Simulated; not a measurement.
**Molecular dynamics of SiNH6ClO (part 1 of 3)**

SiNH6ClO, computed with RKS B3LYP-D4/def2-SVP.

It belongs to a series of runs on one base structure; here: dynamics from the highest image of the converged band. Figures and captions count atoms from 1; the log counts them from 0 in places.

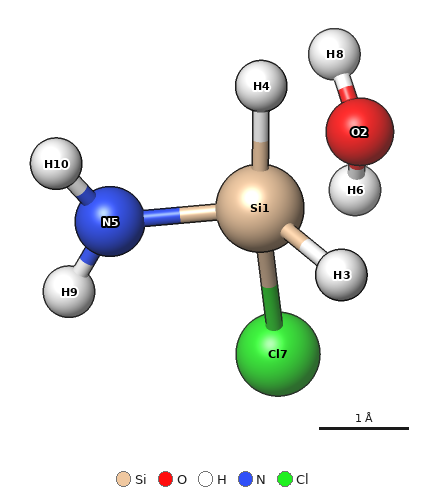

*The input geometry (ball-and-stick view, seen at a tilt; atoms are numbered from 1 in the order of the input).*

Bond lengths as drawn: Cl–Si 2.36 Å, H–N 1.01 Å, H–O 0.97 to 0.99 Å, H–Si 1.48 to 1.52 Å and N–Si 1.71 Å.

### Summary

| quantity | value |
| --- | --- |
| outcome | finished |
| mean temperature over the second half | 71 K |
| trajectory | 200 steps, 100 fs |
| ensemble | nve |
| temperature in the input | 100.0 K |
| time step | 0.5 fs |
| potential energy (last step) | −24028.5411 eV |
| mean-field energy (last step) | −24028.2185 eV |
| largest force (length of the vector) (last step) | 0.973 eV/Å |
| hardware | 2 threads of Intel Xeon (Granite Rapids), 16 GiB of memory available, shared host |
| wall time | 3.9 min (CPU time 7.5 min) |
| peak memory | 0.21 GiB |

So short a trajectory is not equilibrated.

### Input
```yaml
crystal:
  periodic: [false, false, false]
  atoms:
    - { symbol: Si, position_ang: [-0.007637, -0.573001, -0.203009] }
    - { symbol: O, position_ang: [1.183895, 0.050298, 1.279592] }
    - { symbol: H, position_ang: [0.710525, -1.680472, -0.877515] }
    - { symbol: H, position_ang: [-0.73612, -1.276281, 0.923921] }
    - { symbol: "N", position_ang: [-1.359477, 0.29774, -0.790528] }
    - { symbol: H, position_ang: [1.663024, 0.800453, 0.845983] }
    - { symbol: Cl, position_ang: [1.415548, 0.989455, -1.245332] }
    - { symbol: H, position_ang: [0.731842, 0.337064, 2.089394] }
    - { symbol: H, position_ang: [-1.301894, 0.969569, -1.547409] }
    - { symbol: H, position_ang: [-2.299607, 0.085277, -0.474994] }
basis:
  gaussian: { orbitals: def2-SVP }
hamiltonian:
  xc: b3lyp
  dispersion: d4
md:
  timestep: 0.5
  n_steps: 200
  ensemble: nve
  temperature: 100.0
  initial_velocities: maxwell_boltzmann
  seed: 11247
```

Command:
```bash
dft run input.yaml --threads 2 --pin off --max-ram 3072MiB --backend cpu --events-out ev --progress --plain --runs-dir out
```

### Output
```
Engine: dft, x86_64-unknown-linux-gnu
Functional definition: B3LYP
  parameter a0 = 0.2
  parameter ax = 0.72
  parameter ac = 0.81
  exchange = (1 - a0 - ax)*slater_x + ax*b88_x + a0*exact_x
  correlation = (1 - ac)*vwn_rpa_c + ac*lyp_c
974 factors; integrals over basis functions are off by at most 7.2e-4 eV
mean field evaluation 1: about -24020.0168 eV, gradient 6.6e1 eV
mean field evaluation 2: about -24007.8679 eV, gradient 9.7e1 eV
mean field evaluation 4: about -24028.1510 eV, gradient 4.4e0 eV
mean field evaluation 8: about -24028.1969 eV, gradient 6.3e-2 eV
mean field -24028.19690367 eV, -883.0199493131 hartree, gradient 8.6e-5 eV, S^2 0.000000; 0 other end points of the search recorded, 0 dependent functions left out
the calculation of the forces begins
reference -24028.19715107 eV, -883.0199584047 hartree; 26, 26 occupied and 68, 68 virtual orbitals, 974 factors
md step     0: t =     0.00 fs  T =   100.0 K  F+E_penalty+E_count = -24028.52911291 eV  E_kin = 0.103408 eV  conserved = -24028.42570491 eV  (25 SCF iters)
these checks for a lower state are left out or cut short: starts, cluster_reference, orbital_swaps, neighbouring_geometries, increment
974 factors; integrals over basis functions are off by at most 7.3e-4 eV
mean field evaluation 16: about -24028.1852 eV, gradient 5.7e-1 eV
mean field -24028.19529773 eV, -883.0198902959 hartree, gradient 1.7e-5 eV, S^2 0.000000; 0 other end points of the search recorded, 0 dependent functions left out
the calculation of the forces begins
reference -24028.19554503 eV, -883.0198993838 hartree; 26, 26 occupied and 68, 68 virtual orbitals, 974 factors
md step     1: t =     0.50 fs  T =    98.4 K  F+E_penalty+E_count = -24028.52748057 eV  E_kin = 0.101798 eV  conserved = -24028.42568276 eV  (24 SCF iters)
[... from here on the SCF iterations and repeated set-up lines of each step are left out, up to the last step ...]
md step     2: t =     1.00 fs  T =    94.0 K  F+E_penalty+E_count = -24028.52281705 eV  E_kin = 0.097191 eV  conserved = -24028.42562570 eV  (24 SCF iters)
md step     3: t =     1.50 fs  T =    87.5 K  F+E_penalty+E_count = -24028.51599930 eV  E_kin = 0.090446 eV  conserved = -24028.42555285 eV  (24 SCF iters)
md step     4: t =     2.00 fs  T =    79.9 K  F+E_penalty+E_count = -24028.50815930 eV  E_kin = 0.082674 eV  conserved = -24028.42548548 eV  (23 SCF iters)
md step     5: t =     2.50 fs  T =    72.4 K  F+E_penalty+E_count = -24028.50035032 eV  E_kin = 0.074910 eV  conserved = -24028.42543994 eV  (23 SCF iters)
md step     6: t =     3.00 fs  T =    65.6 K  F+E_penalty+E_count = -24028.49329096 eV  E_kin = 0.067869 eV  conserved = -24028.42542191 eV  (23 SCF iters)
md step     7: t =     3.50 fs  T =    59.8 K  F+E_penalty+E_count = -24028.48727357 eV  E_kin = 0.061847 eV  conserved = -24028.42542611 eV  (23 SCF iters)
md step     8: t =     4.00 fs  T =    54.9 K  F+E_penalty+E_count = -24028.48224421 eV  E_kin = 0.056804 eV  conserved = -24028.42544042 eV  (23 SCF iters)
md step     9: t =     4.50 fs  T =    50.8 K  F+E_penalty+E_count = -24028.47799183 eV  E_kin = 0.052540 eV  conserved = -24028.42545142 eV  (23 SCF iters)
md step    10: t =     5.00 fs  T =    47.3 K  F+E_penalty+E_count = -24028.47435375 eV  E_kin = 0.048903 eV  conserved = -24028.42545078 eV  (24 SCF iters)
md step    11: t =     5.50 fs  T =    44.4 K  F+E_penalty+E_count = -24028.47134630 eV  E_kin = 0.045908 eV  conserved = -24028.42543803 eV  (23 SCF iters)
md step    12: t =     6.00 fs  T =    42.3 K  F+E_penalty+E_count = -24028.46917150 eV  E_kin = 0.043751 eV  conserved = -24028.42542030 eV  (23 SCF iters)
md step    13: t =     6.50 fs  T =    41.3 K  F+E_penalty+E_count = -24028.46810251 eV  E_kin = 0.042693 eV  conserved = -24028.42540927 eV  (23 SCF iters)
md step    14: t =     7.00 fs  T =    41.5 K  F+E_penalty+E_count = -24028.46830397 eV  E_kin = 0.042889 eV  conserved = -24028.42541532 eV  (24 SCF iters)
md step    15: t =     7.50 fs  T =    42.8 K  F+E_penalty+E_count = -24028.46967838 eV  E_kin = 0.044238 eV  conserved = -24028.42544010 eV  (23 SCF iters)
md step    16: t =     8.00 fs  T =    44.8 K  F+E_penalty+E_count = -24028.47183250 eV  E_kin = 0.046356 eV  conserved = -24028.42547690 eV  (24 SCF iters)
md step    17: t =     8.50 fs  T =    47.1 K  F+E_penalty+E_count = -24028.47418851 eV  E_kin = 0.048677 eV  conserved = -24028.42551183 eV  (24 SCF iters)
md step    18: t =     9.00 fs  T =    49.0 K  F+E_penalty+E_count = -24028.47620025 eV  E_kin = 0.050669 eV  conserved = -24028.42553124 eV  (24 SCF iters)
md step    19: t =     9.50 fs  T =    50.3 K  F+E_penalty+E_count = -24028.47756354 eV  E_kin = 0.052035 eV  conserved = -24028.42552896 eV  (23 SCF iters)
md step    20: t =    10.00 fs  T =    51.1 K  F+E_penalty+E_count = -24028.47831153 eV  E_kin = 0.052802 eV  conserved = -24028.42550911 eV  (24 SCF iters)
md step    21: t =    10.50 fs  T =    51.5 K  F+E_penalty+E_count = -24028.47875001 eV  E_kin = 0.053266 eV  conserved = -24028.42548412 eV  (26 SCF iters)
md step    22: t =    11.00 fs  T =    52.0 K  F+E_penalty+E_count = -24028.47927160 eV  E_kin = 0.053805 eV  conserved = -24028.42546688 eV  (24 SCF iters)
md step    23: t =    11.50 fs  T =    52.9 K  F+E_penalty+E_count = -24028.48015260 eV  E_kin = 0.054687 eV  conserved = -24028.42546545 eV  (24 SCF iters)
md step    24: t =    12.00 fs  T =    54.1 K  F+E_penalty+E_count = -24028.48142401 eV  E_kin = 0.055944 eV  conserved = -24028.42548043 eV  (24 SCF iters)
md step    25: t =    12.50 fs  T =    55.5 K  F+E_penalty+E_count = -24028.48285966 eV  E_kin = 0.057354 eV  conserved = -24028.42550579 eV  (24 SCF iters)
md step    26: t =    13.00 fs  T =    56.6 K  F+E_penalty+E_count = -24028.48406618 eV  E_kin = 0.058533 eV  conserved = -24028.42553272 eV  (23 SCF iters)
md step    27: t =    13.50 fs  T =    57.1 K  F+E_penalty+E_count = -24028.48462344 eV  E_kin = 0.059071 eV  conserved = -24028.42555221 eV  (23 SCF iters)
md step    28: t =    14.00 fs  T =    56.7 K  F+E_penalty+E_count = -24028.48422723 eV  E_kin = 0.058669 eV  conserved = -24028.42555806 eV  (23 SCF iters)
md step    29: t =    14.50 fs  T =    55.4 K  F+E_penalty+E_count = -24028.48279207 eV  E_kin = 0.057245 eV  conserved = -24028.42554730 eV  (24 SCF iters)
md step    30: t =    15.00 fs  T =    53.2 K  F+E_penalty+E_count = -24028.48049226 eV  E_kin = 0.054970 eV  conserved = -24028.42552240 eV  (23 SCF iters)
md step    31: t =    15.50 fs  T =    50.5 K  F+E_penalty+E_count = -24028.47772331 eV  E_kin = 0.052233 eV  conserved = -24028.42549026 eV  (24 SCF iters)
md step    32: t =    16.00 fs  T =    47.9 K  F+E_penalty+E_count = -24028.47499342 eV  E_kin = 0.049533 eV  conserved = -24028.42546004 eV  (24 SCF iters)
md step    33: t =    16.50 fs  T =    45.8 K  F+E_penalty+E_count = -24028.47277961 eV  E_kin = 0.047340 eV  conserved = -24028.42543990 eV  (23 SCF iters)
md step    34: t =    17.00 fs  T =    44.5 K  F+E_penalty+E_count = -24028.47140330 eV  E_kin = 0.045970 eV  conserved = -24028.42543315 eV  (24 SCF iters)
md step    35: t =    17.50 fs  T =    44.0 K  F+E_penalty+E_count = -24028.47097749 eV  E_kin = 0.045540 eV  conserved = -24028.42543706 eV  (23 SCF iters)
md step    36: t =    18.00 fs  T =    44.5 K  F+E_penalty+E_count = -24028.47144210 eV  E_kin = 0.045995 eV  conserved = -24028.42544690 eV  (24 SCF iters)
md step    37: t =    18.50 fs  T =    45.6 K  F+E_penalty+E_count = -24028.47264665 eV  E_kin = 0.047190 eV  conserved = -24028.42545712 eV  (24 SCF iters)
md step    38: t =    19.00 fs  T =    47.3 K  F+E_penalty+E_count = -24028.47442964 eV  E_kin = 0.048964 eV  conserved = -24028.42546611 eV  (24 SCF iters)
md step    39: t =    19.50 fs  T =    49.5 K  F+E_penalty+E_count = -24028.47664450 eV  E_kin = 0.051169 eV  conserved = -24028.42547559 eV  (24 SCF iters)
md step    40: t =    20.00 fs  T =    51.9 K  F+E_penalty+E_count = -24028.47913580 eV  E_kin = 0.053648 eV  conserved = -24028.42548807 eV  (24 SCF iters)
md step    41: t =    20.50 fs  T =    54.3 K  F+E_penalty+E_count = -24028.48170238 eV  E_kin = 0.056198 eV  conserved = -24028.42550436 eV  (24 SCF iters)
md step    42: t =    21.00 fs  T =    56.6 K  F+E_penalty+E_count = -24028.48408481 eV  E_kin = 0.058562 eV  conserved = -24028.42552282 eV  (24 SCF iters)
md step    43: t =    21.50 fs  T =    58.5 K  F+E_penalty+E_count = -24028.48598912 eV  E_kin = 0.060449 eV  conserved = -24028.42554040 eV  (27 SCF iters)
md step    44: t =    22.00 fs  T =    59.5 K  F+E_penalty+E_count = -24028.48713337 eV  E_kin = 0.061579 eV  conserved = -24028.42555395 eV  (24 SCF iters)
md step    45: t =    22.50 fs  T =    59.7 K  F+E_penalty+E_count = -24028.48729770 eV  E_kin = 0.061737 eV  conserved = -24028.42556076 eV  (24 SCF iters)
md step    46: t =    23.00 fs  T =    58.8 K  F+E_penalty+E_count = -24028.48636737 eV  E_kin = 0.060808 eV  conserved = -24028.42555894 eV  (24 SCF iters)
md step    47: t =    23.50 fs  T =    56.9 K  F+E_penalty+E_count = -24028.48436483 eV  E_kin = 0.058817 eV  conserved = -24028.42554787 eV  (24 SCF iters)
md step    48: t =    24.00 fs  T =    54.1 K  F+E_penalty+E_count = -24028.48146413 eV  E_kin = 0.055937 eV  conserved = -24028.42552720 eV  (24 SCF iters)
md step    49: t =    24.50 fs  T =    50.8 K  F+E_penalty+E_count = -24028.47798408 eV  E_kin = 0.052484 eV  conserved = -24028.42550002 eV  (24 SCF iters)
md step    50: t =    25.00 fs  T =    47.3 K  F+E_penalty+E_count = -24028.47434429 eV  E_kin = 0.048873 eV  conserved = -24028.42547083 eV  (24 SCF iters)
md step    51: t =    25.50 fs  T =    44.1 K  F+E_penalty+E_count = -24028.47099706 eV  E_kin = 0.045553 eV  conserved = -24028.42544438 eV  (24 SCF iters)
md step    52: t =    26.00 fs  T =    41.5 K  F+E_penalty+E_count = -24028.46835411 eV  E_kin = 0.042930 eV  conserved = -24028.42542414 eV  (24 SCF iters)
md step    53: t =    26.50 fs  T =    40.0 K  F+E_penalty+E_count = -24028.46673234 eV  E_kin = 0.041321 eV  conserved = -24028.42541166 eV  (24 SCF iters)
md step    54: t =    27.00 fs  T =    39.6 K  F+E_penalty+E_count = -24028.46632750 eV  E_kin = 0.040920 eV  conserved = -24028.42540739 eV  (24 SCF iters)
md step    55: t =    27.50 fs  T =    40.4 K  F+E_penalty+E_count = -24028.46720446 eV  E_kin = 0.041793 eV  conserved = -24028.42541194 eV  (24 SCF iters)
md step    56: t =    28.00 fs  T =    42.4 K  F+E_penalty+E_count = -24028.46928808 eV  E_kin = 0.043862 eV  conserved = -24028.42542561 eV  (24 SCF iters)
md step    57: t =    28.50 fs  T =    45.4 K  F+E_penalty+E_count = -24028.47235867 eV  E_kin = 0.046911 eV  conserved = -24028.42544736 eV  (23 SCF iters)
md step    58: t =    29.00 fs  T =    48.9 K  F+E_penalty+E_count = -24028.47607303 eV  E_kin = 0.050600 eV  conserved = -24028.42547307 eV  (24 SCF iters)
md step    59: t =    29.50 fs  T =    52.7 K  F+E_penalty+E_count = -24028.48003028 eV  E_kin = 0.054534 eV  conserved = -24028.42549666 eV  (23 SCF iters)
md step    60: t =    30.00 fs  T =    56.4 K  F+E_penalty+E_count = -24028.48386697 eV  E_kin = 0.058354 eV  conserved = -24028.42551283 eV  (23 SCF iters)
md step    61: t =    30.50 fs  T =    59.8 K  F+E_penalty+E_count = -24028.48733729 eV  E_kin = 0.061817 eV  conserved = -24028.42552004 eV  (23 SCF iters)
md step    62: t =    31.00 fs  T =    62.7 K  F+E_penalty+E_count = -24028.49033518 eV  E_kin = 0.064814 eV  conserved = -24028.42552139 eV  (24 SCF iters)
md step    63: t =    31.50 fs  T =    65.1 K  F+E_penalty+E_count = -24028.49284794 eV  E_kin = 0.067326 eV  conserved = -24028.42552217 eV  (24 SCF iters)
md step    64: t =    32.00 fs  T =    67.1 K  F+E_penalty+E_count = -24028.49487244 eV  E_kin = 0.069345 eV  conserved = -24028.42552703 eV  (22 SCF iters)
md step    65: t =    32.50 fs  T =    68.5 K  F+E_penalty+E_count = -24028.49634086 eV  E_kin = 0.070803 eV  conserved = -24028.42553771 eV  (24 SCF iters)
md step    66: t =    33.00 fs  T =    69.2 K  F+E_penalty+E_count = -24028.49709264 eV  E_kin = 0.071541 eV  conserved = -24028.42555153 eV  (26 SCF iters)
md step    67: t =    33.50 fs  T =    69.0 K  F+E_penalty+E_count = -24028.49690828 eV  E_kin = 0.071344 eV  conserved = -24028.42556463 eV  (23 SCF iters)
md step    68: t =    34.00 fs  T =    67.7 K  F+E_penalty+E_count = -24028.49558213 eV  E_kin = 0.070011 eV  conserved = -24028.42557076 eV  (22 SCF iters)
md step    69: t =    34.50 fs  T =    65.2 K  F+E_penalty+E_count = -24028.49301466 eV  E_kin = 0.067449 eV  conserved = -24028.42556543 eV  (24 SCF iters)
md step    70: t =    35.00 fs  T =    61.6 K  F+E_penalty+E_count = -24028.48928346 eV  E_kin = 0.063736 eV  conserved = -24028.42554726 eV  (24 SCF iters)
md step    71: t =    35.50 fs  T =    57.2 K  F+E_penalty+E_count = -24028.48466639 eV  E_kin = 0.059148 eV  conserved = -24028.42551882 eV  (23 SCF iters)
md step    72: t =    36.00 fs  T =    52.3 K  F+E_penalty+E_count = -24028.47959983 eV  E_kin = 0.054113 eV  conserved = -24028.42548695 eV  (23 SCF iters)
md step    73: t =    36.50 fs  T =    47.5 K  F+E_penalty+E_count = -24028.47457498 eV  E_kin = 0.049115 eV  conserved = -24028.42545981 eV  (23 SCF iters)
md step    74: t =    37.00 fs  T =    43.1 K  F+E_penalty+E_count = -24028.47001135 eV  E_kin = 0.044568 eV  conserved = -24028.42544350 eV  (23 SCF iters)
md step    75: t =    37.50 fs  T =    39.4 K  F+E_penalty+E_count = -24028.46616498 eV  E_kin = 0.040727 eV  conserved = -24028.42543834 eV  (23 SCF iters)
md step    76: t =    38.00 fs  T =    36.4 K  F+E_penalty+E_count = -24028.46312351 eV  E_kin = 0.037685 eV  conserved = -24028.42543879 eV  (24 SCF iters)
md step    77: t =    38.50 fs  T =    34.3 K  F+E_penalty+E_count = -24028.46088954 eV  E_kin = 0.035453 eV  conserved = -24028.42543700 eV  (23 SCF iters)
md step    78: t =    39.00 fs  T =    32.9 K  F+E_penalty+E_count = -24028.45949808 eV  E_kin = 0.034070 eV  conserved = -24028.42542814 eV  (24 SCF iters)
md step    79: t =    39.50 fs  T =    32.6 K  F+E_penalty+E_count = -24028.45909045 eV  E_kin = 0.033676 eV  conserved = -24028.42541464 eV  (24 SCF iters)
md step    80: t =    40.00 fs  T =    33.4 K  F+E_penalty+E_count = -24028.45988906 eV  E_kin = 0.034488 eV  conserved = -24028.42540132 eV  (23 SCF iters)
md step    81: t =    40.50 fs  T =    35.5 K  F+E_penalty+E_count = -24028.46209685 eV  E_kin = 0.036699 eV  conserved = -24028.42539808 eV  (24 SCF iters)
md step    82: t =    41.00 fs  T =    39.0 K  F+E_penalty+E_count = -24028.46575662 eV  E_kin = 0.040345 eV  conserved = -24028.42541118 eV  (23 SCF iters)
md step    83: t =    41.50 fs  T =    43.7 K  F+E_penalty+E_count = -24028.47065483 eV  E_kin = 0.045214 eV  conserved = -24028.42544052 eV  (23 SCF iters)
md step    84: t =    42.00 fs  T =    49.2 K  F+E_penalty+E_count = -24028.47631557 eV  E_kin = 0.050834 eV  conserved = -24028.42548181 eV  (23 SCF iters)
md step    85: t =    42.50 fs  T =    54.7 K  F+E_penalty+E_count = -24028.48208440 eV  E_kin = 0.056560 eV  conserved = -24028.42552452 eV  (22 SCF iters)
```
